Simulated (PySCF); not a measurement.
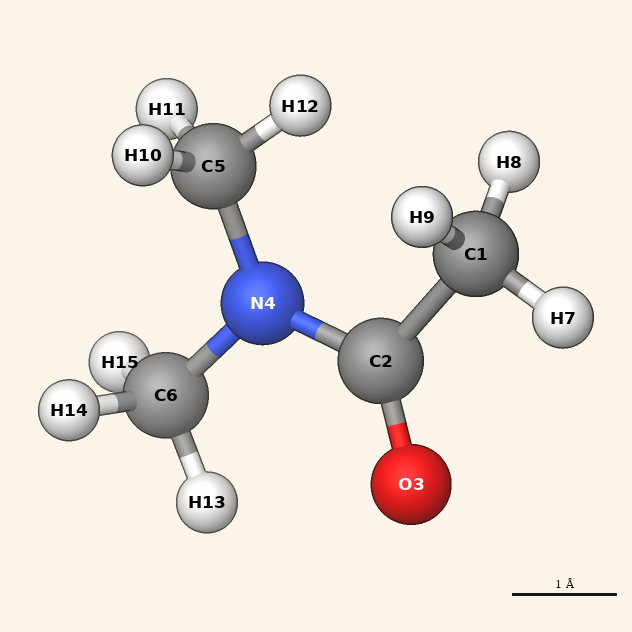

Atoms carry their numbers in the input. Geometry: a distorted geometry made from a computed GFN2-xTB structure, not a minimum.

List the bonds and their lengths.

```json
{"bond": "C1–C2", "length (Å)": "1.559", "order": "single"}
{"bond": "C1–H7", "length (Å)": "1.073", "order": "single"}
{"bond": "C1–H8", "length (Å)": "1.106", "order": "single"}
{"bond": "C1–H9", "length (Å)": "1.087", "order": "single"}
{"bond": "C2–O3", "length (Å)": "1.227", "order": "double"}
{"bond": "C2–N4", "length (Å)": "1.389", "order": "single"}
{"bond": "N4–C5", "length (Å)": "1.455", "order": "single"}
{"bond": "N4–C6", "length (Å)": "1.412", "order": "single"}
{"bond": "C5–H10", "length (Å)": "1.105", "order": "single"}
{"bond": "C5–H11", "length (Å)": "1.114", "order": "single"}
{"bond": "C5–H12", "length (Å)": "1.088", "order": "single"}
{"bond": "C6–H13", "length (Å)": "1.108", "order": "single"}
{"bond": "C6–H14", "length (Å)": "1.131", "order": "single"}
{"bond": "C6–H15", "length (Å)": "1.146", "order": "single"}
```

Run time: the PBE0/pcSseg-1 NMR shielding run behind this (15 atoms in its input) needed 16 s (wall time) on one thread (processor not recorded).
